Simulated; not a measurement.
# C2H2O2: molecular dynamics (part 1 of 4)

System: C2H2O2.
Method: UKS LDA/def2-SVP.

It belongs to a series of runs on one base structure; here: dynamics from the highest image of the converged band. Figures and captions count atoms from 1; the log counts them from 0 in places.

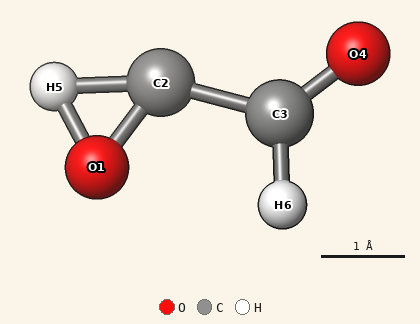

The structure as given in the input (ball-and-stick view, seen at a tilt; atoms are numbered from 1 in the order of the input).

### The input
```yaml
crystal:
  periodic: [false, false, false]
  atoms:
    - { symbol: O, position_ang: [0.999972, -0.032192, -1.050852] }
    - { symbol: C, position_ang: [0.32623, 0.621447, -0.14533] }
    - { symbol: C, position_ang: [-0.622064, -0.331566, 0.556786] }
    - { symbol: O, position_ang: [-1.409759, -0.042073, 1.413296] }
    - { symbol: H, position_ang: [1.220366, 1.107432, -0.949962] }
    - { symbol: H, position_ang: [-0.472744, -1.387047, 0.129761] }
magnetization:
  spin_polarized: true
basis:
  gaussian: { orbitals: def2-SVP }
hamiltonian:
  xc: lda
md:
  timestep: 0.5
  n_steps: 200
  ensemble: nve
  temperature: 300.0
  initial_velocities: maxwell_boltzmann
  seed: 5315
```

Hardware: 2 threads of Arm Neoverse V1, 24 GiB of memory available, shared host.

Run as:
```bash
dft run input.yaml --threads 2 --pin off --max-ram 3072MiB --backend cpu --events-out ev --progress --plain --runs-dir out
```

### The program's output
```
Engine: dft, aarch64-unknown-linux-gnu
Functional definition: SPW92
  exchange = slater_x
  correlation = pw_c
718 factors; their error is unknown
mean field evaluation 1: about -6138.7528 eV, gradient 3.1e1 eV
mean field evaluation 2: about -6128.9847 eV, gradient 6.0e1 eV
mean field evaluation 4: about -6142.6402 eV, gradient 2.9e0 eV
mean field evaluation 8: about -6142.6512 eV, gradient 1.7e-1 eV
mean field evaluation 16: about -6142.6514 eV, gradient 1.8e-5 eV
mean field evaluation 32: about -6141.6918 eV, gradient 5.5e-1 eV
mean field -6142.65136525 eV, -225.7382740344 hartree, gradient 1.4e-5 eV, S^2 0.000000; 3 other end points of the search recorded, 0 dependent functions left out
the calculation of the forces begins
reference -6142.65138560 eV, -225.7382747821 hartree; 15, 15 occupied and 51, 51 virtual orbitals, 718 factors
md step     0: t =     0.00 fs  T =   300.0 K  F+E_penalty+E_count = -6142.65136525 eV  E_kin = 0.155112 eV  conserved = -6142.49625325 eV  (81 SCF iters)
these checks for a lower state are left out or cut short: starts, cluster_reference, orbital_swaps, neighbouring_geometries, increment
718 factors; their error is unknown
mean field -6142.64988739 eV, -225.7382197240 hartree, gradient 1.5e-5 eV, S^2 0.000000; 0 other end points of the search recorded, 0 dependent functions left out
the calculation of the forces begins
reference -6142.64990776 eV, -225.7382204726 hartree; 15, 15 occupied and 51, 51 virtual orbitals, 718 factors
md step     1: t =     0.50 fs  T =   297.1 K  F+E_penalty+E_count = -6142.64988739 eV  E_kin = 0.153638 eV  conserved = -6142.49624954 eV  (36 SCF iters)
[... from here on the SCF iterations and repeated set-up lines of each step are left out, up to the last step ...]
md step     2: t =     1.00 fs  T =   289.6 K  F+E_penalty+E_count = -6142.64593635 eV  E_kin = 0.149714 eV  conserved = -6142.49622198 eV  (39 SCF iters)
md step     3: t =     1.50 fs  T =   278.1 K  F+E_penalty+E_count = -6142.63998686 eV  E_kin = 0.143814 eV  conserved = -6142.49617328 eV  (40 SCF iters)
md step     4: t =     2.00 fs  T =   264.5 K  F+E_penalty+E_count = -6142.63285261 eV  E_kin = 0.136745 eV  conserved = -6142.49610794 eV  (53 SCF iters)
md step     5: t =     2.50 fs  T =   250.6 K  F+E_penalty+E_count = -6142.62560966 eV  E_kin = 0.129578 eV  conserved = -6142.49603213 eV  (48 SCF iters)
md step     6: t =     3.00 fs  T =   239.0 K  F+E_penalty+E_count = -6142.61949948 eV  E_kin = 0.123548 eV  conserved = -6142.49595193 eV  (48 SCF iters)
md step     7: t =     3.50 fs  T =   232.0 K  F+E_penalty+E_count = -6142.61583648 eV  E_kin = 0.119965 eV  conserved = -6142.49587160 eV  (47 SCF iters)
md step     8: t =     4.00 fs  T =   233.0 K  F+E_penalty+E_count = -6142.61611457 eV  E_kin = 0.120462 eV  conserved = -6142.49565227 eV  (130 SCF iters)
md step     9: t =     4.50 fs  T =   245.6 K  F+E_penalty+E_count = -6142.62252909 eV  E_kin = 0.126960 eV  conserved = -6142.49556891 eV  (64 SCF iters)
md step    10: t =     5.00 fs  T =   272.9 K  F+E_penalty+E_count = -6142.63660995 eV  E_kin = 0.141122 eV  conserved = -6142.49548745 eV  (43 SCF iters)
md step    11: t =     5.50 fs  T =   317.9 K  F+E_penalty+E_count = -6142.65978690 eV  E_kin = 0.164374 eV  conserved = -6142.49541248 eV  (42 SCF iters)
md step    12: t =     6.00 fs  T =   383.1 K  F+E_penalty+E_count = -6142.69344720 eV  E_kin = 0.198091 eV  conserved = -6142.49535574 eV  (40 SCF iters)
md step    13: t =     6.50 fs  T =   470.8 K  F+E_penalty+E_count = -6142.73877682 eV  E_kin = 0.243438 eV  conserved = -6142.49533846 eV  (39 SCF iters)
md step    14: t =     7.00 fs  T =   582.3 K  F+E_penalty+E_count = -6142.79646049 eV  E_kin = 0.301071 eV  conserved = -6142.49538907 eV  (38 SCF iters)
md step    15: t =     7.50 fs  T =   717.0 K  F+E_penalty+E_count = -6142.86626802 eV  E_kin = 0.370733 eV  conserved = -6142.49553472 eV  (38 SCF iters)
md step    16: t =     8.00 fs  T =   872.0 K  F+E_penalty+E_count = -6142.94664586 eV  E_kin = 0.450859 eV  conserved = -6142.49578680 eV  (38 SCF iters)
md step    17: t =     8.50 fs  T =  1041.3 K  F+E_penalty+E_count = -6143.03451529 eV  E_kin = 0.538387 eV  conserved = -6142.49612805 eV  (36 SCF iters)
md step    18: t =     9.00 fs  T =  1216.4 K  F+E_penalty+E_count = -6143.12545952 eV  E_kin = 0.628946 eV  conserved = -6142.49651365 eV  (35 SCF iters)
md step    19: t =     9.50 fs  T =  1387.5 K  F+E_penalty+E_count = -6143.21429716 eV  E_kin = 0.717405 eV  conserved = -6142.49689241 eV  (36 SCF iters)
md step    20: t =    10.00 fs  T =  1544.5 K  F+E_penalty+E_count = -6143.29577751 eV  E_kin = 0.798543 eV  conserved = -6142.49723420 eV  (35 SCF iters)
md step    21: t =    10.50 fs  T =  1677.8 K  F+E_penalty+E_count = -6143.36505134 eV  E_kin = 0.867515 eV  conserved = -6142.49753654 eV  (35 SCF iters)
md step    22: t =    11.00 fs  T =  1779.4 K  F+E_penalty+E_count = -6143.41784112 eV  E_kin = 0.920044 eV  conserved = -6142.49779717 eV  (38 SCF iters)
md step    23: t =    11.50 fs  T =  1842.5 K  F+E_penalty+E_count = -6143.45063165 eV  E_kin = 0.952646 eV  conserved = -6142.49798604 eV  (37 SCF iters)
md step    24: t =    12.00 fs  T =  1862.8 K  F+E_penalty+E_count = -6143.46120057 eV  E_kin = 0.963150 eV  conserved = -6142.49805050 eV  (37 SCF iters)
md step    25: t =    12.50 fs  T =  1840.1 K  F+E_penalty+E_count = -6143.44936342 eV  E_kin = 0.951409 eV  conserved = -6142.49795465 eV  (37 SCF iters)
md step    26: t =    13.00 fs  T =  1778.8 K  F+E_penalty+E_count = -6143.41741432 eV  E_kin = 0.919707 eV  conserved = -6142.49770714 eV  (37 SCF iters)
md step    27: t =    13.50 fs  T =  1687.6 K  F+E_penalty+E_count = -6143.36989500 eV  E_kin = 0.872536 eV  conserved = -6142.49735946 eV  (37 SCF iters)
md step    28: t =    14.00 fs  T =  1577.8 K  F+E_penalty+E_count = -6143.31275432 eV  E_kin = 0.815774 eV  conserved = -6142.49697996 eV  (36 SCF iters)
md step    29: t =    14.50 fs  T =  1461.5 K  F+E_penalty+E_count = -6143.25226444 eV  E_kin = 0.755633 eV  conserved = -6142.49663094 eV  (34 SCF iters)
md step    30: t =    15.00 fs  T =  1349.4 K  F+E_penalty+E_count = -6143.19403180 eV  E_kin = 0.697673 eV  conserved = -6142.49635875 eV  (36 SCF iters)
md step    31: t =    15.50 fs  T =  1249.5 K  F+E_penalty+E_count = -6143.14225383 eV  E_kin = 0.646059 eV  conserved = -6142.49619522 eV  (36 SCF iters)
md step    32: t =    16.00 fs  T =  1166.3 K  F+E_penalty+E_count = -6143.09921067 eV  E_kin = 0.603049 eV  conserved = -6142.49616207 eV  (35 SCF iters)
md step    33: t =    16.50 fs  T =  1099.8 K  F+E_penalty+E_count = -6143.06493334 eV  E_kin = 0.568661 eV  conserved = -6142.49627197 eV  (35 SCF iters)
md step    34: t =    17.00 fs  T =  1045.5 K  F+E_penalty+E_count = -6143.03705917 eV  E_kin = 0.540542 eV  conserved = -6142.49651741 eV  (35 SCF iters)
md step    35: t =    17.50 fs  T =   994.5 K  F+E_penalty+E_count = -6143.01105455 eV  E_kin = 0.514208 eV  conserved = -6142.49684674 eV  (35 SCF iters)
md step    36: t =    18.00 fs  T =   936.1 K  F+E_penalty+E_count = -6142.98116309 eV  E_kin = 0.484024 eV  conserved = -6142.49713942 eV  (35 SCF iters)
md step    37: t =    18.50 fs  T =   861.1 K  F+E_penalty+E_count = -6142.94241867 eV  E_kin = 0.445209 eV  conserved = -6142.49720923 eV  (36 SCF iters)
md step    38: t =    19.00 fs  T =   767.2 K  F+E_penalty+E_count = -6142.89354051 eV  E_kin = 0.396648 eV  conserved = -6142.49689226 eV  (37 SCF iters)
md step    39: t =    19.50 fs  T =   663.6 K  F+E_penalty+E_count = -6142.83930064 eV  E_kin = 0.343084 eV  conserved = -6142.49621625 eV  (111 SCF iters)
md step    40: t =    20.00 fs  T =   569.3 K  F+E_penalty+E_count = -6142.78988050 eV  E_kin = 0.294371 eV  conserved = -6142.49550932 eV  (38 SCF iters)
md step    41: t =    20.50 fs  T =   504.1 K  F+E_penalty+E_count = -6142.75584564 eV  E_kin = 0.260622 eV  conserved = -6142.49522348 eV  (38 SCF iters)
md step    42: t =    21.00 fs  T =   475.7 K  F+E_penalty+E_count = -6142.74147226 eV  E_kin = 0.245939 eV  conserved = -6142.49553294 eV  (37 SCF iters)
md step    43: t =    21.50 fs  T =   475.8 K  F+E_penalty+E_count = -6142.74214932 eV  E_kin = 0.245993 eV  conserved = -6142.49615622 eV  (42 SCF iters)
md step    44: t =    22.00 fs  T =   486.9 K  F+E_penalty+E_count = -6142.74836144 eV  E_kin = 0.251723 eV  conserved = -6142.49663855 eV  (39 SCF iters)
md step    45: t =    22.50 fs  T =   494.4 K  F+E_penalty+E_count = -6142.75237281 eV  E_kin = 0.255640 eV  conserved = -6142.49673262 eV  (42 SCF iters)
md step    46: t =    23.00 fs  T =   494.5 K  F+E_penalty+E_count = -6142.75214978 eV  E_kin = 0.255662 eV  conserved = -6142.49648793 eV  (46 SCF iters)
md step    47: t =    23.50 fs  T =   492.9 K  F+E_penalty+E_count = -6142.75093369 eV  E_kin = 0.254834 eV  conserved = -6142.49609978 eV  (61 SCF iters)
md step    48: t =    24.00 fs  T =   500.3 K  F+E_penalty+E_count = -6142.75443814 eV  E_kin = 0.258688 eV  conserved = -6142.49575000 eV  (86 SCF iters)
md step    49: t =    24.50 fs  T =   526.4 K  F+E_penalty+E_count = -6142.76791369 eV  E_kin = 0.272188 eV  conserved = -6142.49572603 eV  (100 SCF iters)
md step    50: t =    25.00 fs  T =   576.2 K  F+E_penalty+E_count = -6142.79360594 eV  E_kin = 0.297924 eV  conserved = -6142.49568244 eV  (48 SCF iters)
md step    51: t =    25.50 fs  T =   650.5 K  F+E_penalty+E_count = -6142.83213827 eV  E_kin = 0.336360 eV  conserved = -6142.49577807 eV  (53 SCF iters)
md step    52: t =    26.00 fs  T =   746.9 K  F+E_penalty+E_count = -6142.88215000 eV  E_kin = 0.386171 eV  conserved = -6142.49597882 eV  (55 SCF iters)
md step    53: t =    26.50 fs  T =   859.3 K  F+E_penalty+E_count = -6142.94055449 eV  E_kin = 0.444312 eV  conserved = -6142.49624245 eV  (40 SCF iters)
md step    54: t =    27.00 fs  T =   980.0 K  F+E_penalty+E_count = -6143.00320189 eV  E_kin = 0.506682 eV  conserved = -6142.49651999 eV  (39 SCF iters)
md step    55: t =    27.50 fs  T =  1100.3 K  F+E_penalty+E_count = -6143.06565233 eV  E_kin = 0.568890 eV  conserved = -6142.49676257 eV  (38 SCF iters)
md step    56: t =    28.00 fs  T =  1212.7 K  F+E_penalty+E_count = -6143.12394417 eV  E_kin = 0.627005 eV  conserved = -6142.49693891 eV  (35 SCF iters)
md step    57: t =    28.50 fs  T =  1311.4 K  F+E_penalty+E_count = -6143.17509675 eV  E_kin = 0.678039 eV  conserved = -6142.49705762 eV  (35 SCF iters)
md step    58: t =    29.00 fs  T =  1392.3 K  F+E_penalty+E_count = -6143.21705002 eV  E_kin = 0.719882 eV  conserved = -6142.49716759 eV  (33 SCF iters)
md step    59: t =    29.50 fs  T =  1452.0 K  F+E_penalty+E_count = -6143.24804956 eV  E_kin = 0.750730 eV  conserved = -6142.49731980 eV  (34 SCF iters)
md step    60: t =    30.00 fs  T =  1486.4 K  F+E_penalty+E_count = -6143.26601475 eV  E_kin = 0.768505 eV  conserved = -6142.49750955 eV  (33 SCF iters)
md step    61: t =    30.50 fs  T =  1491.2 K  F+E_penalty+E_count = -6143.26864773 eV  E_kin = 0.770990 eV  conserved = -6142.49765781 eV  (33 SCF iters)
md step    62: t =    31.00 fs  T =  1463.8 K  F+E_penalty+E_count = -6143.25450676 eV  E_kin = 0.756847 eV  conserved = -6142.49766022 eV  (33 SCF iters)
md step    63: t =    31.50 fs  T =  1405.9 K  F+E_penalty+E_count = -6143.22438211 eV  E_kin = 0.726921 eV  conserved = -6142.49746078 eV  (32 SCF iters)
md step    64: t =    32.00 fs  T =  1324.6 K  F+E_penalty+E_count = -6143.18198281 eV  E_kin = 0.684895 eV  conserved = -6142.49708743 eV  (33 SCF iters)
md step    65: t =    32.50 fs  T =  1231.6 K  F+E_penalty+E_count = -6143.13344247 eV  E_kin = 0.636808 eV  conserved = -6142.49663481 eV  (33 SCF iters)
md step    66: t =    33.00 fs  T =  1140.5 K  F+E_penalty+E_count = -6143.08589306 eV  E_kin = 0.589676 eV  conserved = -6142.49621717 eV  (33 SCF iters)
md step    67: t =    33.50 fs  T =  1063.4 K  F+E_penalty+E_count = -6143.04576390 eV  E_kin = 0.549837 eV  conserved = -6142.49592702 eV  (34 SCF iters)
md step    68: t =    34.00 fs  T =  1008.8 K  F+E_penalty+E_count = -6143.01741209 eV  E_kin = 0.521600 eV  conserved = -6142.49581224 eV  (33 SCF iters)
md step    69: t =    34.50 fs  T =   979.7 K  F+E_penalty+E_count = -6143.00242633 eV  E_kin = 0.506555 eV  conserved = -6142.49587167 eV  (35 SCF iters)
md step    70: t =    35.00 fs  T =   974.0 K  F+E_penalty+E_count = -6142.99967483 eV  E_kin = 0.503611 eV  conserved = -6142.49606363 eV  (35 SCF iters)
md step    71: t =    35.50 fs  T =   985.7 K  F+E_penalty+E_count = -6143.00598594 eV  E_kin = 0.509669 eV  conserved = -6142.49631696 eV  (35 SCF iters)
md step    72: t =    36.00 fs  T =  1007.2 K  F+E_penalty+E_count = -6143.01728720 eV  E_kin = 0.520741 eV  conserved = -6142.49654582 eV  (34 SCF iters)
md step    73: t =    36.50 fs  T =  1031.5 K  F+E_penalty+E_count = -6143.02998178 eV  E_kin = 0.533315 eV  conserved = -6142.49666702 eV  (35 SCF iters)
md step    74: t =    37.00 fs  T =  1055.3 K  F+E_penalty+E_count = -6143.04224770 eV  E_kin = 0.545616 eV  conserved = -6142.49663178 eV  (35 SCF iters)
md step    75: t =    37.50 fs  T =  1079.8 K  F+E_penalty+E_count = -6143.05475065 eV  E_kin = 0.558285 eV  conserved = -6142.49646558 eV  (39 SCF iters)
md step    76: t =    38.00 fs  T =  1110.0 K  F+E_penalty+E_count = -6143.07017568 eV  E_kin = 0.573889 eV  conserved = -6142.49628659 eV  (39 SCF iters)
md step    77: t =    38.50 fs  T =  1151.0 K  F+E_penalty+E_count = -6143.09135407 eV  E_kin = 0.595091 eV  conserved = -6142.49626323 eV  (41 SCF iters)
md step    78: t =    39.00 fs  T =  1203.4 K  F+E_penalty+E_count = -6143.11870406 eV  E_kin = 0.622199 eV  conserved = -6142.49650539 eV  (49 SCF iters)
md step    79: t =    39.50 fs  T =  1260.3 K  F+E_penalty+E_count = -6143.14860648 eV  E_kin = 0.651635 eV  conserved = -6142.49697108 eV  (47 SCF iters)
md step    80: t =    40.00 fs  T =  1311.7 K  F+E_penalty+E_count = -6143.17523487 eV  E_kin = 0.678197 eV  conserved = -6142.49703786 eV  (121 SCF iters)
md step    81: t =    40.50 fs  T =  1347.6 K  F+E_penalty+E_count = -6143.19416803 eV  E_kin = 0.696787 eV  conserved = -6142.49738101 eV  (46 SCF iters)
md step    82: t =    41.00 fs  T =  1359.3 K  F+E_penalty+E_count = -6143.20032790 eV  E_kin = 0.702830 eV  conserved = -6142.49749821 eV  (38 SCF iters)
md step    83: t =    41.50 fs  T =  1343.4 K  F+E_penalty+E_count = -6143.19198936 eV  E_kin = 0.694593 eV  conserved = -6142.49739660 eV  (37 SCF iters)
md step    84: t =    42.00 fs  T =  1303.0 K  F+E_penalty+E_count = -6143.17087164 eV  E_kin = 0.673716 eV  conserved = -6142.49715533 eV  (36 SCF iters)
md step    85: t =    42.50 fs  T =  1245.7 K  F+E_penalty+E_count = -6143.14093829 eV  E_kin = 0.644070 eV  conserved = -6142.49686876 eV  (35 SCF iters)
md step    86: t =    43.00 fs  T =  1180.3 K  F+E_penalty+E_count = -6143.10689180 eV  E_kin = 0.610279 eV  conserved = -6142.49661244 eV  (38 SCF iters)
md step    87: t =    43.50 fs  T =  1115.0 K  F+E_penalty+E_count = -6143.07292181 eV  E_kin = 0.576489 eV  conserved = -6142.49643289 eV  (39 SCF iters)
md step    88: t =    44.00 fs  T =  1055.1 K  F+E_penalty+E_count = -6143.04190437 eV  E_kin = 0.545555 eV  conserved = -6142.49634970 eV  (41 SCF iters)
md step    89: t =    44.50 fs  T =  1003.2 K  F+E_penalty+E_count = -6143.01504262 eV  E_kin = 0.518681 eV  conserved = -6142.49636124 eV  (43 SCF iters)
md step    90: t =    45.00 fs  T =   958.2 K  F+E_penalty+E_count = -6142.99189439 eV  E_kin = 0.495451 eV  conserved = -6142.49644330 eV  (41 SCF iters)
md step    91: t =    45.50 fs  T =   917.2 K  F+E_penalty+E_count = -6142.97079031 eV  E_kin = 0.474245 eV  conserved = -6142.49654562 eV  (42 SCF iters)
md step    92: t =    46.00 fs  T =   876.3 K  F+E_penalty+E_count = -6142.94966725 eV  E_kin = 0.453070 eV  conserved = -6142.49659686 eV  (172 SCF iters)
md step    93: t =    46.50 fs  T =   833.0 K  F+E_penalty+E_count = -6142.92721212 eV  E_kin = 0.430683 eV  conserved = -6142.49652868 eV  (42 SCF iters)
md step    94: t =    47.00 fs  T =   788.3 K  F+E_penalty+E_count = -6142.90391595 eV  E_kin = 0.407593 eV  conserved = -6142.49632281 eV  (43 SCF iters)
md step    95: t =    47.50 fs  T =   747.2 K  F+E_penalty+E_count = -6142.88235691 eV  E_kin = 0.386309 eV  conserved = -6142.49604809 eV  (42 SCF iters)
md step    96: t =    48.00 fs  T =   716.3 K  F+E_penalty+E_count = -6142.86619780 eV  E_kin = 0.370357 eV  conserved = -6142.49584128 eV  (41 SCF iters)
md step    97: t =    48.50 fs  T =   700.9 K  F+E_penalty+E_count = -6142.85821059 eV  E_kin = 0.362393 eV  conserved = -6142.49581808 eV  (42 SCF iters)
md step    98: t =    49.00 fs  T =   701.3 K  F+E_penalty+E_count = -6142.85860676 eV  E_kin = 0.362625 eV  conserved = -6142.49598194 eV  (41 SCF iters)
md step    99: t =    49.50 fs  T =   713.2 K  F+E_penalty+E_count = -6142.86495949 eV  E_kin = 0.368738 eV  conserved = -6142.49622171 eV  (38 SCF iters)
md step   100: t =    50.00 fs  T =   729.9 K  F+E_penalty+E_count = -6142.87376921 eV  E_kin = 0.377369 eV  conserved = -6142.49640005 eV  (41 SCF iters)
md step   101: t =    50.50 fs  T =   746.6 K  F+E_penalty+E_count = -6142.88244761 eV  E_kin = 0.386005 eV  conserved = -6142.49644267 eV  (41 SCF iters)
md step   102: t =    51.00 fs  T =   762.2 K  F+E_penalty+E_count = -6142.89042552 eV  E_kin = 0.394063 eV  conserved = -6142.49636243 eV  (39 SCF iters)
md step   103: t =    51.50 fs  T =   779.0 K  F+E_penalty+E_count = -6142.89899316 eV  E_kin = 0.402770 eV  conserved = -6142.49622310 eV  (39 SCF iters)
md step   104: t =    52.00 fs  T =   801.2 K  F+E_penalty+E_count = -6142.91033404 eV  E_kin = 0.414237 eV  conserved = -6142.49609736 eV  (37 SCF iters)
md step   105: t =    52.50 fs  T =   832.4 K  F+E_penalty+E_count = -6142.92641245 eV  E_kin = 0.430377 eV  conserved = -6142.49603534 eV  (39 SCF iters)
md step   106: t =    53.00 fs  T =   874.5 K  F+E_penalty+E_count = -6142.94818196 eV  E_kin = 0.452127 eV  conserved = -6142.49605524 eV  (39 SCF iters)
md step   107: t =    53.50 fs  T =   926.7 K  F+E_penalty+E_count = -6142.97528720 eV  E_kin = 0.479142 eV  conserved = -6142.49614491 eV  (38 SCF iters)
md step   108: t =    54.00 fs  T =   986.4 K  F+E_penalty+E_count = -6143.00626033 eV  E_kin = 0.509995 eV  conserved = -6142.49626519 eV  (38 SCF iters)
md step   109: t =    54.50 fs  T =  1049.8 K  F+E_penalty+E_count = -6143.03914199 eV  E_kin = 0.542782 eV  conserved = -6142.49635972 eV  (37 SCF iters)
```

Cost: the LDA/def2-SVP dynamics run behind this (6 atoms in its input) took 3 min of wall time on 2 threads of Arm Neoverse V1. The machine was shared with other jobs. The program was a development build.
